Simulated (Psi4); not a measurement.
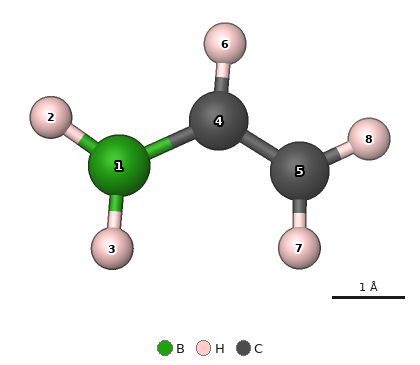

The structure (ball-and-stick view, seen on its broad side; atoms are numbered from 1 in the order of the input). Bond lengths as drawn: B–C 1.54 Å, B–H 1.17 Å, C–C 1.33 Å and C–H 1.08 to 1.09 Å.

**Run report: C$_{2}$H$_{5}$B, property calculation**

The run: property calculation of C$_{2}$H$_{5}$B (BH2(vinyl)), SMILES [H]B([H])C=C. Method and program: TPSS/aug-cc-pVDZ, RKS (Psi4 1.11).

The geometry comes from this level: GFN2-xTB.

## The input (input.inp)
```
memory 1600 MB

molecule system {
  0 1
  B      0.680050     1.043480    -0.404910
  H      1.352050     1.364190    -1.305900
  H      0.485750     1.790660     0.473180
  C      0.051370    -0.365260    -0.363800
  C     -0.714000    -0.804010     0.637680
  H      0.229140    -1.057580    -1.181160
  H     -0.937570    -0.177460     1.486850
  H     -1.146770    -1.794020     0.658070
  units angstrom
  symmetry c1
}

set basis aug-cc-pVDZ
set puream true
set scf_type df
set dft_radial_points 99
set dft_spherical_points 590
set df_basis_scf cc-pvqz-jkfit

e_tot, wfn = energy('tpss', return_wfn=True)
oeprop(wfn, 'DIPOLE', 'QUADRUPOLE', 'MULLIKEN_CHARGES', 'LOWDIN_CHARGES')
```

Hardware: 1 thread of Intel Xeon (Sapphire Rapids), 64 GiB of memory available, shared host.

Launched with:
```bash
psi4 -i input.inp -o input.out -n 1
```

## The program's output
```
Psi4 1.11 release

   => Loading Basis Set <=

    Name: AUG-CC-PVDZ
    Role: ORBITAL
    Keyword: BASIS

         ---------------------------------------------------------
                                   SCF
                              RKS Reference
                        1 Threads,   1525 MiB Core
         ---------------------------------------------------------

  ==> Geometry <==

    Molecular point group: c1
    Full point group: C1

    Geometry (in Angstrom), charge = 0, multiplicity = 1:

       Center              X                  Y                   Z               Mass
    ------------   -----------------  -----------------  -----------------  -----------------
         B            0.692090872494     1.103818837270    -0.378962605119    11.009305360000
         H            1.364090872494     1.424528837270    -1.279952605119     1.007825032230
         H            0.497790872494     1.850998837270     0.499127394881     1.007825032230
         C            0.063410872494    -0.304921162730    -0.337852605119    12.000000000000
         C           -0.701959127506    -0.743671162730     0.663627394881    12.000000000000
         H            0.241180872494    -0.997241162730    -1.155212605119     1.007825032230
         H           -0.925529127506    -0.117121162730     1.512797394881     1.007825032230
         H           -1.134729127506    -1.733681162730     0.684017394881     1.007825032230

  Running in c1 symmetry.

  Rotational constants: A =      1.70641  B =      0.33269  C =      0.27841 [cm^-1]
  Rotational constants: A =  51156.98820  B =   9973.77326  C =   8346.55153 [MHz]
  Nuclear repulsion =   58.129024850213071

  Charge       = 0
  Multiplicity = 1
  Electrons    = 22
  Nalpha       = 11
  Nbeta        = 11

  ==> Algorithm <==

  SCF Algorithm Type is DF.
  DIIS enabled.
  MOM disabled.
  Fractional occupation disabled.
  Guess Type is SAD.
  Energy threshold   = 1.00e-06
  Density threshold  = 1.00e-06
  Integral threshold = 1.00e-12

  ==> Primary Basis <==

  Basis Set: AUG-CC-PVDZ
    Blend: AUG-CC-PVDZ
    Number of shells: 52
    Number of basis functions: 114
    Number of Cartesian functions: 120
    Spherical Harmonics?: true
    Max angular momentum: 2

  ==> DFT Potential <==

   => LibXC <=

    Version 7.1.2

   => Composite Functional: TPSS <=

    TPSS Meta-GGA XC Functional

    Deriv               =              1
    GGA                 =           TRUE
    Meta                =           TRUE

    Exchange Hybrid     =          FALSE
    MP2 Hybrid          =          FALSE

   => Exchange Functionals <=

    1.0000   XC_MGGA_X_TPSS

   => Correlation Functionals <=

    1.0000   XC_MGGA_C_TPSS

   => LibXC Density Thresholds  <==

    XC_MGGA_C_TPSS:  1.00E-15
    XC_MGGA_X_TPSS:  1.00E-15

   => Molecular Quadrature <=

    Radial Scheme          =       TREUTLER
    Pruning Scheme         =           NONE
    Nuclear Scheme         =       TREUTLER

    Blocking Scheme        =         OCTREE
    BS radius alpha        =              1
    Pruning alpha          =              1
    Radial Points          =             99
    Spherical Points       =            590
    Total Points           =         447882
    Total Blocks           =           3212
    Max Points             =            256
    Max Functions          =            114
    Weights Tolerance      =       1.00E-15

   => Loading Basis Set <=

    Name: CC-PVQZ-JKFIT
    Role: JKFIT
    Keyword: DF_BASIS_SCF

  ==> Integral Setup <==

  DFHelper Memory: AOs need 0.061 GiB; user supplied 0.061 GiB.
  SCF_SUBTYPE=INCORE selected. In-core MEM_DF algorithm will be used.
  Using in-core AOs.

  ==> MemDFJK: Density-Fitted J/K Matrices <==

    J tasked:                   Yes
    K tasked:                    No
    wK tasked:                   No
    Memory [MiB]:                62
    Algorithm:                 Core
    Schwarz Cutoff:           1E-12
    Mask sparsity (%):       0.0000
    Fitting Condition:        1E-10

   => Auxiliary Basis Set <=

  Basis Set: CC-PVQZ-JKFIT
    Blend: CC-PVQZ-JKFIT
    Number of shells: 149
    Number of basis functions: 573
    Number of Cartesian functions: 756
    Spherical Harmonics?: true
    Max angular momentum: 5

  Cached 25.0% of DFT collocation blocks in 0.892 [GiB].

  Minimum eigenvalue in the overlap matrix is 5.0179051664E-05.
  Reciprocal condition number of the overlap matrix is 4.6856503046E-06.
    Using symmetric orthogonalization.

  ==> Pre-Iterations <==

  SCF Guess: Superposition of Atomic Densities via on-the-fly atomic UHF (no occupation information).

   -------------------------
    Irrep   Nso     Nmo
   -------------------------
     A        114     114
   -------------------------
    Total     114     114
   -------------------------

  ==> Iterations <==

                           Total Energy        Delta E     RMS |[F,P]|

   @DF-RKS iter SAD:  -103.24907337775974   -1.03249e+02   0.00000e+00
   @DF-RKS iter   1:  -103.66892625105666   -4.19853e-01   6.92260e-03 ADIIS/DIIS
   @DF-RKS iter   2:  -103.16135891083475    5.07567e-01   1.01224e-02 ADIIS/DIIS
   @DF-RKS iter   3:  -104.05055889168332   -8.89200e-01   7.36450e-04 ADIIS/DIIS
   @DF-RKS iter   4:  -104.05332421363627   -2.76532e-03   4.95252e-04 ADIIS/DIIS
   @DF-RKS iter   5:  -104.05540672546684   -2.08251e-03   7.13479e-05 DIIS
   @DF-RKS iter   6:  -104.05542621872300   -1.94933e-05   4.61923e-05 DIIS
   @DF-RKS iter   7:  -104.05544248693754   -1.62682e-05   1.52146e-05 DIIS
   @DF-RKS iter   8:  -104.05544434050418   -1.85357e-06   1.56278e-06 DIIS
   @DF-RKS iter   9:  -104.05544436271708   -2.22129e-08   1.21675e-07 DIIS
  Energy and wave function converged.

  ==> Post-Iterations <==

   Electrons on quadrature grid:
      Ntotal   =   22.0000010456 ; deviation = 1.046e-06

    Orbital Energies [Eh]
    ---------------------

    Doubly Occupied:

       1A    -10.023424     2A     -9.989307     3A     -6.590560
       4A     -0.721173     5A     -0.549734     6A     -0.461557
       7A     -0.416840     8A     -0.366671     9A     -0.298176
      10A     -0.291074    11A     -0.271173

    Virtual:

      12A     -0.105595    13A     -0.005905    14A      0.001986
      15A      0.010277    16A      0.018429    17A      0.036883
      18A      0.043741    19A      0.046919    20A      0.061034
      21A      0.075403    22A      0.078980    23A      0.089393
      24A      0.100476    25A      0.103616    26A      0.106694
      27A      0.110951    28A      0.124548    29A      0.144283
      30A      0.156048    31A      0.175730    32A      0.181234
      33A      0.189216    34A      0.202211    35A      0.227013
      36A      0.235857    37A      0.236115    38A      0.273310
      39A      0.294223    40A      0.302139    41A      0.310213
      42A      0.322058    43A      0.342324    44A      0.352802
      45A      0.356178    46A      0.379438    47A      0.385648
      48A      0.392124    49A      0.412648    50A      0.434955
      51A      0.437639    52A      0.440778    53A      0.457030
      54A      0.459425    55A      0.473491    56A      0.487887
      57A      0.510419    58A      0.512023    59A      0.520293
      60A      0.539787    61A      0.543149    62A      0.554978
      63A      0.574009    64A      0.602889    65A      0.648537
      66A      0.663237    67A      0.703500    68A      0.704512
      69A      0.740119    70A      0.753074    71A      0.807337
      72A      0.833579    73A      0.874553    74A      0.948366
      75A      0.973779    76A      0.998634    77A      1.038325
      78A      1.043682    79A      1.066272    80A      1.151977
      81A      1.232377    82A      1.274118    83A      1.336285
      84A      1.350472    85A      1.372488    86A      1.386690
      87A      1.490202    88A      1.504566    89A      1.535113
      90A      1.546601    91A      1.647101    92A      1.689657
      93A      1.717263    94A      1.761532    95A      1.821697
      96A      1.834432    97A      1.839549    98A      1.865183
      99A      1.903597   100A      1.930232   101A      1.931237
     102A      2.046048   103A      2.082277   104A      2.134828
     105A      2.192908   106A      2.223091   107A      2.291407
     108A      2.417356   109A      2.513406   110A      2.524788
     111A      2.542962   112A      2.764142   113A      2.997377
     114A      3.199851

    Final Occupation by Irrep:
              A
    DOCC [    11 ]
    NA   [    11 ]
    NB   [    11 ]

  @DF-RKS Final Energy:  -104.05544436271708

   => Energetics <=

    Nuclear Repulsion Energy =             58.1290248502130709
    One-Electron Energy =                -252.8690941894566322
    Two-Electron Energy =                 107.4765154169118944
    DFT Exchange-Correlation Energy =     -16.7918904403854086
    Empirical Dispersion Energy =           0.0000000000000000
    VV10 Nonlocal Energy =                  0.0000000000000000
    Total Energy =                       -104.0554443627170826

Computation Completed

Properties will be evaluated at   0.000000,   0.000000,   0.000000 [a0]

Properties computed using the SCF density matrix

 Multipole Moments:

 ------------------------------------------------------------------------------------
     Multipole            Electronic (a.u.)      Nuclear  (a.u.)        Total (a.u.)
 ------------------------------------------------------------------------------------

 L = 1.  Multiply by 2.5417464519 to convert [e a0] to [Debye]
 Dipole X            :          0.3546304           -0.6198884           -0.2652580
 Dipole Y            :          0.2490458           -0.6519094           -0.4028636
 Dipole Z            :         -0.4473079            0.6058702            0.1585623
 Magnitude           :                                                    0.5077429

 ------------------------------------------------------------------------------------

	total time  =         43 seconds =       0.72 minutes

Properties will be evaluated at   0.000000,   0.000000,   0.000000 [a0]
OEProp: No title given, name of density matrix used for the following properties is 'SCF density'

 Multipole Moments:

 ------------------------------------------------------------------------------------
     Multipole            Electronic (a.u.)      Nuclear  (a.u.)        Total (a.u.)
 ------------------------------------------------------------------------------------

 L = 1.  Multiply by 2.5417464519 to convert [e a0] to [Debye]
 Dipole X            :          0.3546304           -0.6198884           -0.2652580
 Dipole Y            :          0.2490458           -0.6519094           -0.4028636
 Dipole Z            :         -0.4473079            0.6058702            0.1585623
 Magnitude           :                                                    0.5077429

 L = 2.  Multiply by 1.3450342976 to convert [e a0^2] to [Debye ang]
 Quadrupole XX       :        -49.8186416           34.5910354          -15.2276062
 Quadrupole XY       :        -41.2452010           41.1943846           -0.0508164
 Quadrupole XZ       :         28.9689581          -29.2377295           -0.2687713
 Quadrupole YY       :        -84.7863619           69.4127840          -15.3735779
 Quadrupole YZ       :         19.8597839          -19.8015954            0.0581885
 Quadrupole ZZ       :        -50.6170872           35.7952691          -14.8218181
 Traceless XX        :         11.9220553          -12.0086608           -0.0866055
 Traceless YY        :        -23.0456650           22.8130878           -0.2325772
 Traceless ZZ        :         11.1236097          -10.8044271            0.3191826

 ------------------------------------------------------------------------------------
  Mulliken Charges: (a.u.)
   Center  Symbol    Alpha    Beta     Spin     Total
       1     B     3.00519  3.00519  0.00000 -1.01037
       2     H     0.20935  0.20935  0.00000  0.58129
       3     H     0.27590  0.27590  0.00000  0.44820
       4     C     2.68509  2.68509  0.00000  0.62982
       5     C     2.65286  2.65286  0.00000  0.69428
       6     H     0.74529  0.74529  0.00000 -0.49058
       7     H     0.72836  0.72836  0.00000 -0.45671
       8     H     0.69797  0.69797  0.00000 -0.39594

   Total alpha = 11.00000, Total beta = 11.00000, Total charge = -0.00000

  Lowdin Charges: (a.u.)
   Center  Symbol    Alpha    Beta     Spin     Total
       1     B     2.40674  2.40674  0.00000  0.18651
       2     H     0.53494  0.53494  0.00000 -0.06988
       3     H     0.53123  0.53123  0.00000 -0.06247
       4     C     3.04552  3.04552  0.00000 -0.09105
       5     C     2.92603  2.92603  0.00000  0.14794
       6     H     0.52010  0.52010  0.00000 -0.04020
       7     H     0.51771  0.51771  0.00000 -0.03543
       8     H     0.51771  0.51771  0.00000 -0.03543

  Total alpha = 11.00000, Total beta = 11.00000, Total charge = -0.00000

    Psi4 run time: 0:00:42.27
```

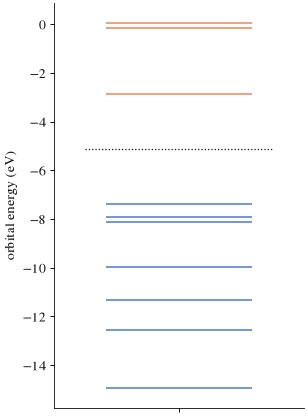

Orbital energies near the frontier; the dotted line parts filled from empty levels, and levels within 0.02 eV of each other stand side by side. Highest filled −7.38 eV, lowest empty −2.87 eV, 4.51 eV apart.

## Results in brief

| quantity | value |
| --- | --- |
| outcome | converged |
| total energy | −104.055444 hartree |
| basis functions | 114 |
| HOMO | −7.38 eV |
| LUMO | −2.87 eV |
| dipole moment | 1.29 D |
| wall time | 44 s |
| peak memory | 1.2 GiB |
